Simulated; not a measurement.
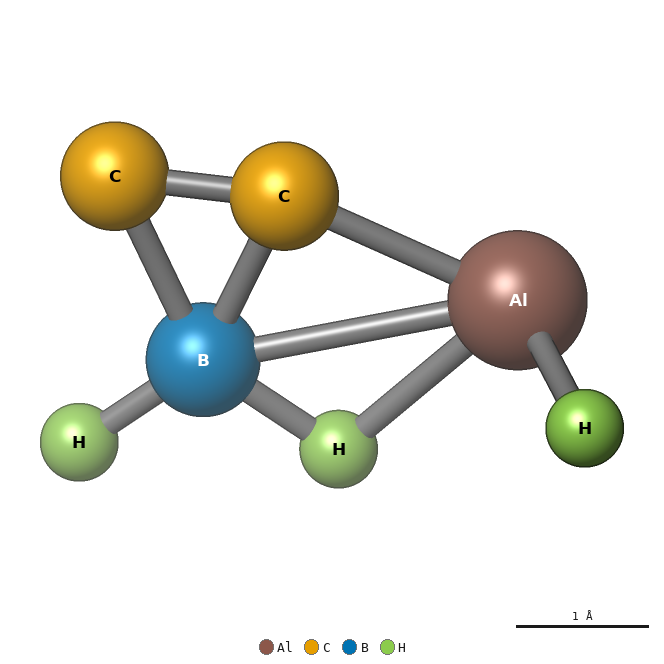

Atoms fade into the background with distance from the viewer. Charge 0, doublet. Computed geometry: PBE-D4/def2-SVP optimisation. No frequency run is at hand to confirm it as a minimum. Masses are those of the most abundant isotopes; constants are for the rigid equilibrium geometry.

**Classify the rotor and give the rotational constants (MHz).**

An asymmetric top (C1): A = 20397, B = 4511, C = 3806 MHz. Ray's parameter κ is −0.91, close to the prolate limit.

Cost: the calculation behind this (7 atoms in its input) took 34 s on 2 threads of Arm Neoverse V1. The host was shared, so the time is rough. The program was a development build.
